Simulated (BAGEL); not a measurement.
**[HSO2]− (SMILES O=[SH][O-]) at HF/3-21G (density fitting with qzvpp-jkfit)**

Aim: the vertical ionisation energy of [HSO2]− at HF/3-21G (density fitting with qzvpp-jkfit), from 2 runs. 

The results are computed with BAGEL 1.2.2.

7 further runs of the same task are left out: 4 that didn't finish, 3 set aside as unsound or not needed.

### Step 1. The molecule

[HSO2]−: 4 atoms, total charge -1, spin state singlet. SMILES: `O=[SH][O-]`. The shape is that of a GFN2-xTB optimisation.

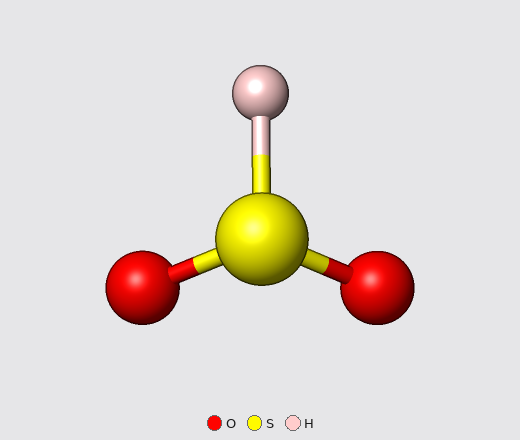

The structure, seen from a chosen angle (oxygen red, sulfur yellow, hydrogen pink).

### Step 2. The energy at HF/3-21G (density fitting with qzvpp-jkfit)

job.json

```json
{ "bagel": [

{
  "title": "molecule",
  "basis": "3-21g",
  "df_basis": "qzvpp-jkfit",
  "angstrom": true,
  "geometry": [
    { "atom": "O", "xyz": [      -1.198220,       0.078790,       0.730410 ] },
    { "atom": "S", "xyz": [      -0.199070,      -0.294820,      -0.302710 ] },
    { "atom": "O", "xyz": [       1.007500,      -0.941190,       0.274450 ] },
    { "atom": "H", "xyz": [       0.389790,       1.157220,      -0.702150 ] }
  ]
},

{
  "title": "hf",
  "charge": -1
},

{
  "title": "print",
  "file": "orbitals.molden",
  "orbitals": true
}

]}
```

Launch:

```
$ BAGEL_NUM_THREADS=1 BAGEL job.json > job.out
```

Output:

```text
* using 1 threads per process

  ===============================================================
  ===============================================================

  *** Geometry ***

  { "atom" : "O", "xyz" : [     -2.264308,      0.148892,      1.380275 ] },
  { "atom" : "S", "xyz" : [     -0.376188,     -0.557129,     -0.572039 ] },
  { "atom" : "O", "xyz" : [      1.903899,     -1.778591,      0.518635 ] },
  { "atom" : "H", "xyz" : [      0.736596,      2.186829,     -1.326871 ] },

  Number of auxiliary basis functions:      300

  Since a DF basis is specified, we compute 2- and 3-index integrals:
    o Being stored without compression. Storage requirement is 0.003 GB

  Number of basis functions:       33
  Number of electrons      :       33

    * METHOD: MOLECULE                             0.03

  *** RHF ***

  === Nuclear Repulsion ===
   113.6778885785

      * DIIS with orbital gradients will be used.

  === RHF iteration (3-21g) ===
      0       -544.56722294          0.04707929           0.00
      1       -544.70968923          0.03288763           0.00
      2       -544.81517418          0.00168341           0.00
      3       -544.81637895          0.00057967           0.00
      4       -544.81653897          0.00021839           0.00
      5       -544.81655495          0.00005376           0.00
      6       -544.81655591          0.00001619           0.00
      7       -544.81655597          0.00000798           0.00
      8       -544.81655598          0.00000229           0.00
      9       -544.81655598          0.00000064           0.00
     10       -544.81655598          0.00000029           0.00
     11       -544.81655598          0.00000008           0.01
     12       -544.81655598          0.00000004           0.00
     13       -544.81655598          0.00000001           0.00
     14       -544.81655598          0.00000001           0.00
    * SCF iteration converged.

    * Permanent dipole moment:
           (    0.306148,     0.201311,     1.026686) a.u.

    * METHOD: HF                                   0.08

    * METHOD: PRINT                                0.00

  ===============================================================
```

Wall time 0.28 s (1 thread of AMD EPYC 9R45 (Zen 5), shared host).

### Step 3. Doublet neutral HSO2 at the same level

input.json

```json
{ "bagel" : [

{
  "title" : "molecule",
  "basis" : "3-21g",
  "df_basis" : "qzvpp-jkfit",
  "angstrom" : true,
  "geometry" : [
    { "atom" : "O", "xyz" : [      -1.198220,       0.078790,       0.730410 ] },
    { "atom" : "S", "xyz" : [      -0.199070,      -0.294820,      -0.302710 ] },
    { "atom" : "O", "xyz" : [       1.007500,      -0.941190,       0.274450 ] },
    { "atom" : "H", "xyz" : [       0.389790,       1.157220,      -0.702150 ] }
  ]
},

{ "title" : "uhf", "nopen" : 1 },

{ "title" : "print", "file" : "orbitals.molden", "orbitals" : true }

]}
```

Launch:

```
$ BAGEL_NUM_THREADS=1 BAGEL input.json > input.out
```

Output:

```text
* using 1 threads per process

  ===============================================================
  ===============================================================

  *** Geometry ***

  { "atom" : "O", "xyz" : [     -2.264308,      0.148892,      1.380275 ] },
  { "atom" : "S", "xyz" : [     -0.376188,     -0.557129,     -0.572039 ] },
  { "atom" : "O", "xyz" : [      1.903899,     -1.778591,      0.518635 ] },
  { "atom" : "H", "xyz" : [      0.736596,      2.186829,     -1.326871 ] },

  Number of auxiliary basis functions:      300

  Since a DF basis is specified, we compute 2- and 3-index integrals:
    o Being stored without compression. Storage requirement is 0.003 GB

  Number of basis functions:       33
  Number of electrons      :       33

    * METHOD: MOLECULE                             0.03

  *** Open-shell HF ***

  === Nuclear Repulsion ===
   113.6778885785

      * DIIS with orbital gradients will be used.

  === UHF iteration (3-21g) ===
      0       -544.49042530          0.08936381           0.01
      1       -544.62401938          0.06888772           0.01
      2       -544.68920252          0.05013548           0.01
      3       -544.74987065          0.00271099           0.01
      4       -544.75275285          0.00163029           0.01
      5       -544.75420370          0.00091965           0.01
      6       -544.75470094          0.00060208           0.01
      7       -544.75490367          0.00044953           0.01
      8       -544.75498857          0.00029680           0.01
      9       -544.75506555          0.00020707           0.01
     10       -544.75512596          0.00013629           0.01
     11       -544.75514937          0.00009898           0.01
     12       -544.75516249          0.00008219           0.01
     13       -544.75516691          0.00007103           0.01
     14       -544.75517093          0.00007985           0.01
     15       -544.75516968          0.00007695           0.01
     16       -544.75516877          0.00007030           0.01
     17       -544.75517024          0.00004141           0.01
     18       -544.75517031          0.00002641           0.01
     19       -544.75517002          0.00001707           0.01
     20       -544.75517023          0.00001183           0.01
     21       -544.75517026          0.00000601           0.01
     22       -544.75517029          0.00000366           0.01
     23       -544.75517029          0.00000146           0.01
     24       -544.75517029          0.00000093           0.01
     25       -544.75517029          0.00000057           0.01
     26       -544.75517029          0.00000040           0.01
     27       -544.75517029          0.00000027           0.01
     28       -544.75517029          0.00000021           0.01
     29       -544.75517029          0.00000016           0.01
     30       -544.75517029          0.00000012           0.01
     31       -544.75517029          0.00000009           0.01
     32       -544.75517029          0.00000008           0.01
     33       -544.75517029          0.00000007           0.01
     34       -544.75517029          0.00000005           0.01
     35       -544.75517029          0.00000005           0.01
     36       -544.75517029          0.00000005           0.01
     37       -544.75517029          0.00000005           0.01
     38       -544.75517029          0.00000005           0.01
     39       -544.75517029          0.00000005           0.01
     40       -544.75517029          0.00000005           0.01
     41       -544.75517029          0.00000004           0.01
     42       -544.75517029          0.00000004           0.01
     43       -544.75517029          0.00000003           0.01
     44       -544.75517029          0.00000004           0.01
     45       -544.75517029          0.00000003           0.01
     46       -544.75517029          0.00000003           0.01
     47       -544.75517029          0.00000002           0.01
     48       -544.75517029          0.00000002           0.01
     49       -544.75517029          0.00000001           0.01
     50       -544.75517029          0.00000001           0.01
     51       -544.75517029          0.00000001           0.01
    * SCF iteration converged.

    * S^2 (UHF) is 0.8566

    * Permanent dipole moment:
           (    0.039297,    -0.470303,     1.236862) a.u.

    * METHOD: UHF                                  0.41

    * METHOD: PRINT                                0.00

  ===============================================================
```

Wall time 0.6 s (1 thread of AMD EPYC 9R45 (Zen 5), shared host).

### Step 4. Summary of results

At HF/3-21G (density fitting with qzvpp-jkfit):

| quantity | value |
| --- | --- |
| singlet [HSO2]−: total energy | -544.81656 Eh |
| singlet [HSO2]−: HOMO energy | -2.67 eV |
| singlet [HSO2]−: LUMO energy | 10.19 eV |
| singlet [HSO2]−: HOMO–LUMO gap (to an unbound level, set by the basis) | 12.85 eV |
| doublet neutral HSO2: total energy | -544.75517 Eh |
| doublet neutral HSO2: dipole moment | 3.36 D |
| doublet neutral HSO2: ⟨S²⟩ | 0.857 |
| vertical detachment energy (to the doublet neutral) | 1.670 eV |

In words: Removing an electron at fixed nuclei costs 1.67 eV (39 kcal/mol). −ε(HOMO) before ionisation, 2.67 eV, is 0.99 eV above this ionisation energy. ⟨S²⟩ (doublet neutral HSO2) is 0.86 where a pure doublet has 0.75: the reference is spin-contaminated.
